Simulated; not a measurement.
# MgO, 8 atoms: a single-point run with an active space on a GPU

The task is the ground state of MgO in a cell of 8 atoms at the typed geometry, followed by an active space. How long does it take, and what comes out?

Method: DFT, PBE, PAW hard, scalar-relativistic, in a development build.

### 1 The structure to begin with

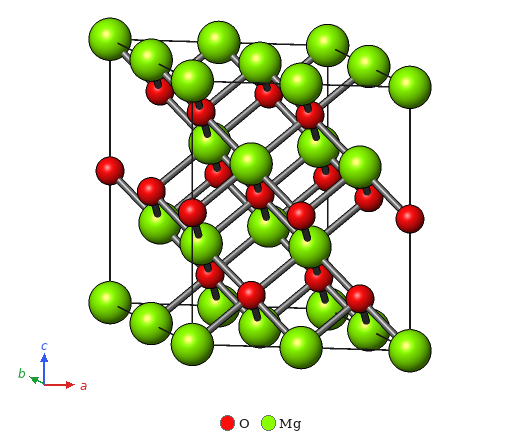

The starting structure, seen slightly off an axis (oxygen red, magnesium green). Atoms on the faces are drawn again on the opposite ones. The cell drawn here is the conventional one.

The space group R3m holds at a tolerance of 0.01 Å; at 0.001 Å the coordinates give P1. 

Structure file:

```
CELL_PARAMETERS angstrom
4.21000 0.00000 0.00000
0.00000 4.21000 0.00000
0.00000 0.00000 4.21000
ATOMIC_POSITIONS crystal
O 0.50190 0.00114 0.00086
O 0.50000 0.50000 0.50000
O 0.00000 0.00000 0.50000
O 0.00000 0.50000 0.00000
Mg 0.00000 0.00000 0.00000
Mg 0.00000 0.50000 0.50000
Mg 0.50000 0.00000 0.50000
Mg 0.50000 0.50000 0.00000
```

### 2 Running it

input.yaml reads:

```yaml
crystal:
  lattice:
    - [4.2100, 0.0000, 0.0000]
    - [0.0000, 4.2100, 0.0000]
    - [0.0000, 0.0000, 4.2100]
  atoms:
    - { symbol: O, position: [0.50190024, 0.00114014, 0.00085511] }
    - { symbol: O, position: [0.50000000, 0.50000000, 0.50000000] }
    - { symbol: O, position: [0.00000000, 0.00000000, 0.50000000] }
    - { symbol: O, position: [0.00000000, 0.50000000, 0.00000000] }
    - { symbol: Mg, position: [0.00000000, 0.00000000, 0.00000000] }
    - { symbol: Mg, position: [0.00000000, 0.50000000, 0.50000000] }
    - { symbol: Mg, position: [0.50000000, 0.00000000, 0.50000000] }
    - { symbol: Mg, position: [0.50000000, 0.50000000, 0.00000000] }
  symmetry: { detect: false }
kpoints: { mp_grid: { grid: [1, 1, 1], shift: [0.5, 0.5, 0.5] } }
hamiltonian: { xc: pbe, pseudopotentials: { kind: paw, source: dft } }
scf: { max_iter: 300, convergence: { dr2_threshold: 1.0e-9 eV }, occupations: { method: fixed } }
output: { active_space: { virtuals_per_pair: 2 } }
```

Run with:

```
$ dft run input.yaml --threads 11 --events-out ev
```

Output is read from the event file ev (JSON lines; wall_s counts from the launch). This is an excerpt: events on set-up of hardware, phases and memory, routine notices, empty fields, the tables of k points, levels and occupations and some bookkeeping fields are left out, and numbers are rounded. The stream was stored slimmed: long arrays are kept only as their count, sum of squares and largest size, and of events that repeat many times not all were kept.

ev:

```text
{"event":"step_started","wall_s":0.018,"data":{"kind":"scf"}}
{"event":"scf_started","wall_s":0.256,"data":{"index":0,"role":"production"}}
{"event":"scf_iter","wall_s":0.403,"data":{"iter":1,"output_side_evaluated":false,"harris_foulkes_ev":-9976.716179,"e_count_term_ev":0.0,"delta":0.082,"dr2_ev":3.112877,"dr2_onsite_ev":0.725521,"dr2_onsite_gated":true,"dr2_pauli_tau_gated":false,"ethr_ev":0.004953,"mixer_reset":false}}
{"event":"scf_iter","wall_s":0.422,"data":{"iter":2,"output_side_evaluated":false,"harris_foulkes_ev":-9975.987291,"e_count_term_ev":0.0,"abs_delta_harris_foulkes_plus_count_term_ev":0.728888,"delta":0.03887,"dr2_ev":0.612739,"dr2_onsite_ev":0.228896,"dr2_onsite_gated":true,"dr2_pauli_tau_gated":false,"band_drift_ev":1.570681,"ethr_ev":0.004864,"mixer_reset":false}}
{"event":"scf_iter","wall_s":0.449,"data":{"iter":3,"output_side_evaluated":false,"harris_foulkes_ev":-9976.052957,"e_count_term_ev":0.0,"abs_delta_harris_foulkes_plus_count_term_ev":0.06567,"delta":0.01157,"dr2_ev":0.08915,"dr2_onsite_ev":0.00222,"dr2_onsite_gated":true,"dr2_pauli_tau_gated":false,"band_drift_ev":0.971125,"ethr_ev":0.0009574,"mixer_reset":false,"period2_ratio":1.369543}}
{"event":"scf_iter","wall_s":0.499,"data":{"iter":4,"output_side_evaluated":false,"harris_foulkes_ev":-9976.052114,"e_count_term_ev":0.0,"abs_delta_harris_foulkes_plus_count_term_ev":0.0008429,"delta":0.002794,"dr2_ev":0.003046,"dr2_onsite_ev":0.004642,"dr2_onsite_gated":true,"dr2_pauli_tau_gated":false,"band_drift_ev":0.183596,"ethr_ev":4.759e-06,"mixer_reset":false,"period2_ratio":0.915393}}
{"event":"scf_iter","wall_s":0.522,"data":{"iter":5,"output_side_evaluated":false,"harris_foulkes_ev":-9976.055069,"e_count_term_ev":0.0,"abs_delta_harris_foulkes_plus_count_term_ev":0.002955,"delta":0.001119,"dr2_ev":0.0007542,"dr2_onsite_ev":0.001172,"dr2_onsite_gated":true,"dr2_pauli_tau_gated":false,"band_drift_ev":0.0219,"ethr_ev":4.759e-06,"mixer_reset":false,"period2_ratio":0.874194}}
{"event":"scf_iter","wall_s":0.548,"data":{"iter":6,"output_side_evaluated":false,"harris_foulkes_ev":-9976.055999,"e_count_term_ev":0.0,"abs_delta_harris_foulkes_plus_count_term_ev":0.0009304,"delta":0.0002416,"dr2_ev":1.552e-05,"dr2_onsite_ev":2.765e-05,"dr2_onsite_gated":true,"dr2_pauli_tau_gated":false,"band_drift_ev":0.0159,"ethr_ev":1.178e-06,"mixer_reset":false,"period2_ratio":1.422643}}
{"event":"scf_iter","wall_s":0.574,"data":{"iter":7,"output_side_evaluated":false,"harris_foulkes_ev":-9976.055996,"e_count_term_ev":0.0,"abs_delta_harris_foulkes_plus_count_term_ev":3.531e-06,"delta":4.83e-05,"dr2_ev":7.771e-07,"dr2_onsite_ev":1.954e-06,"dr2_onsite_gated":true,"dr2_pauli_tau_gated":false,"band_drift_ev":0.008389,"ethr_ev":2.425e-08,"mixer_reset":false,"period2_ratio":1.025973}}
{"event":"scf_iter","wall_s":0.601,"data":{"iter":8,"output_side_evaluated":false,"harris_foulkes_ev":-9976.055996,"e_count_term_ev":0.0,"abs_delta_harris_foulkes_plus_count_term_ev":6.154e-07,"delta":1.956e-05,"dr2_ev":1.278e-07,"dr2_onsite_ev":2.642e-07,"dr2_onsite_gated":true,"dr2_pauli_tau_gated":false,"band_drift_ev":0.001296,"ethr_ev":1.214e-09,"mixer_reset":false,"period2_ratio":1.200779}}
{"event":"scf_iter","wall_s":0.629,"data":{"iter":9,"output_side_evaluated":false,"harris_foulkes_ev":-9976.055997,"e_count_term_ev":0.0,"abs_delta_harris_foulkes_plus_count_term_ev":2.034e-07,"delta":2.678e-05,"dr2_ev":3.87e-07,"dr2_onsite_ev":1.112e-08,"dr2_onsite_gated":true,"dr2_pauli_tau_gated":false,"band_drift_ev":0.000457,"ethr_ev":1.997e-10,"mixer_reset":false,"period2_ratio":0.520711}}
{"event":"scf_iter","wall_s":0.655,"data":{"iter":10,"output_side_evaluated":false,"harris_foulkes_ev":-9976.055997,"e_count_term_ev":0.0,"abs_delta_harris_foulkes_plus_count_term_ev":9.758e-08,"delta":1.431e-06,"dr2_ev":5.011e-10,"dr2_onsite_ev":5.069e-09,"dr2_onsite_gated":true,"dr2_pauli_tau_gated":false,"band_drift_ev":0.0005033,"ethr_ev":1.997e-10,"mixer_reset":false,"period2_ratio":0.151036}}
{"event":"scf_iter","wall_s":0.677,"data":{"iter":11,"output_side_evaluated":false,"harris_foulkes_ev":-9976.055997,"e_count_term_ev":0.0,"abs_delta_harris_foulkes_plus_count_term_ev":4.402e-10,"delta":5.873e-07,"dr2_ev":9.628e-11,"dr2_onsite_ev":1.138e-09,"dr2_onsite_gated":true,"dr2_pauli_tau_gated":false,"band_drift_ev":3.667e-05,"ethr_ev":1e-12,"mixer_reset":false,"period2_ratio":0.996288}}
{"event":"scf_iter","wall_s":0.767,"data":{"iter":12,"free_energy_ev":-9976.055997,"output_side_evaluated":true,"harris_foulkes_ev":-9976.055997,"e_count_term_ev":0.0,"abs_delta_harris_foulkes_plus_count_term_ev":8.913e-11,"delta":1.663e-07,"dr2_ev":8.341e-12,"dr2_onsite_ev":7.209e-12,"dr2_onsite_gated":true,"dr2_pauli_tau_gated":false,"band_drift_ev":1.966e-05,"ethr_ev":1e-12,"mixer_reset":false}}
{"event":"scf_done","wall_s":0.767,"data":{"n_iterations":12,"n_hpsi":1835,"n_hpsi_bands":234,"free_energy_ev":-9976.055997,"lagrangian_ev":-9976.055997,"components":{"e_band":-1172.669821,"e_kinetic":1746.188628,"e_local":-6473.627174,"e_nonlocal":-78.548751,"e_hartree":2264.314735,"e_xc":-586.802338,"e_vxc":-757.740309,"e_exx":0.0,"e_hubbard":0.0,"e_vhub":0.0,"e_paw":-1687.602318,"e_vpaw":-137.571768,"e_augmentation_tail":-1.988e-05,"e_vtau":0.0,"e_constraint_dc":0.0,"e_ewald":-5159.978758,"e_disp":0.0,"e_smearing":0.0,"e_veff_alias":7.276e-12,"e_penalty":0.0},"n_electrons":64.0,"fermi_energy_ev":7.79746,"magnetization_mub":0.0,"absolute_magnetization_mub":0.0,"n_hpsi_outside_levels":14,"missing_band_search":"none_missing","greatest_one_centre_occupation":{"electrons":0.987048,"limit":2.0,"site":4,"element":"Mg","l":0},"post_processed":false,"stopped_at_budget":false,"ns_held":false,"mixing_algorithm":"MSR1","dielectric_reading":{"verdict":"not_negative","readings":[{"re":0.903446,"abs_im":0.0,"n_memories":7},{"re":0.906604,"abs_im":0.0,"n_memories":7},{"re":0.90365,"abs_im":0.0,"n_memories":7},{"re":0.877333,"abs_im":0.0,"n_memories":7}],"read_at":"this_close"}}}
{"event":"active_space/block","wall_s":0.876,"data":{"step":"correlated_levels","done":0,"total":1024}}
{"event":"active_space/block","wall_s":7.050,"data":{"step":"negative_factors","done":222}}
{"event":"finished","wall_s":7.107,"data":{"n_iterations":12,"converged":true,"free_energy_ev":-9976.055997,"memory":{"peak_rss_gib":1.609802}}}
{"event":"device_alloc_peak","wall_s":7.211,"data":{"alloc_peak_gib":[1.844854]}}
{"event":"step_finished","wall_s":7.211,"data":{"kind":"scf"}}
```

It took 8.1 s on 1 × NVIDIA GB300 with 11 threads of Arm Neoverse V2 (Grace), shared host; peak host memory 1.6 GiB. Peak allocation on the GPU: 1.8 GiB.

### 3 Derived from the events

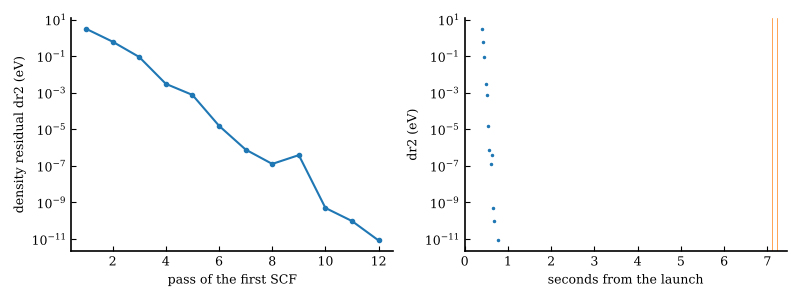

Density residual in the first SCF (left) and of all passes against time (right; orange lines mark finished steps).

Where the time went, from the events:

| stage | seconds | share (%) |
| --- | --- | --- |
| start-up | 0.26 | 4 |
| first SCF | 0.51 | 7 |
| all after it | 6.4 | 89 |

### 4 Results

```
                      quantity                                                                             value
time per pass of the first SCF                                                                           0.043 s
                   free energy                                                -9976.0560 eV (-1247.0070 eV/atom)
          electrons solved for                                                                                64
             SCF passes in all                                                                                12
                     wall time  8.1 s (1 × NVIDIA GB300 with 11 threads of Arm Neoverse V2 (Grace), shared host)
```

The largest share of the engine's clock (89 %) was the work after the first SCF (an active space). The k sampling stands for a supercell only 4 Å thick at its thinnest, so the values belong to these settings.
